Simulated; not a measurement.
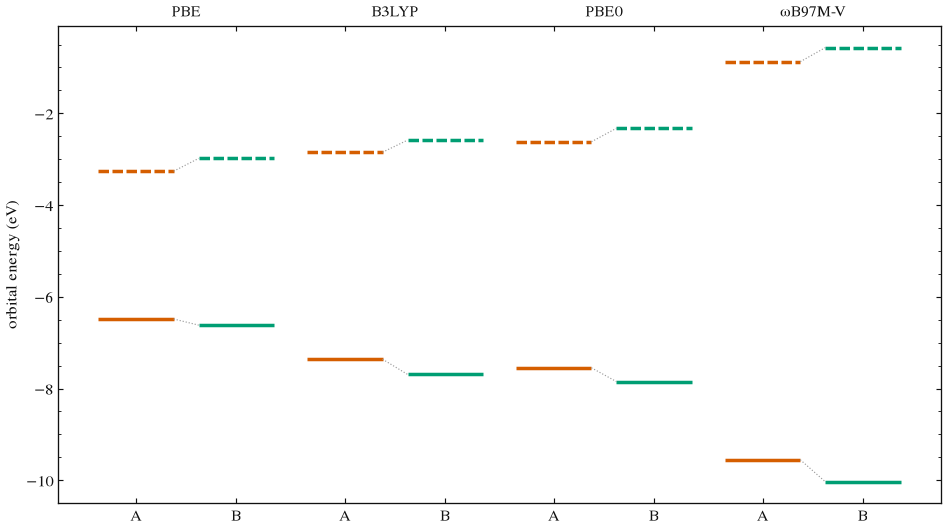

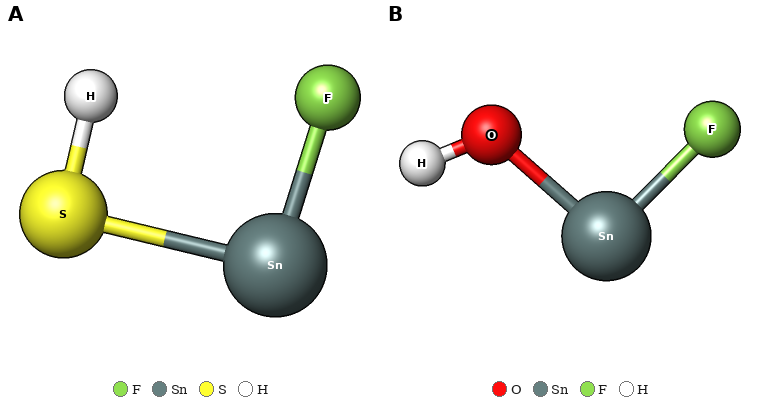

One change: A, SnHSF (SMILES [F][Sn][SH]), becomes B, SnHOF (SMILES [OH][Sn][F]). SH on Sn is replaced by OH. HOMO (solid) and LUMO (dashed) computed in def2-TZVPP at PBE0-D4/def2-TZVP geometries, both minima by their frequencies, gas phase.

### What does the change do to HOMO and LUMO?

PBE: the HOMO falls by 0.13 eV, the LUMO rises by 0.28 eV, and the separation goes from 3.22 to 3.64 eV. B3LYP: the HOMO falls by 0.33 eV, the LUMO rises by 0.26 eV, and the separation goes from 4.51 to 5.11 eV. PBE0: the HOMO falls by 0.30 eV, the LUMO rises by 0.30 eV, and the separation goes from 4.93 to 5.52 eV. ωB97M-V: the HOMO falls by 0.48 eV, the LUMO rises by 0.31 eV, and the separation goes from 8.68 to 9.47 eV.

### Do the functionals agree on the effect?

They agree on the direction for both levels; the HOMO shift lies between −0.48 and −0.13 eV and the LUMO shift between 0.26 and 0.31 eV, while the separations themselves differ by up to 5.8 eV between functionals.

Note: core potentials past krypton; spin-orbit coupling is left out, and with Sn it can shift these values.
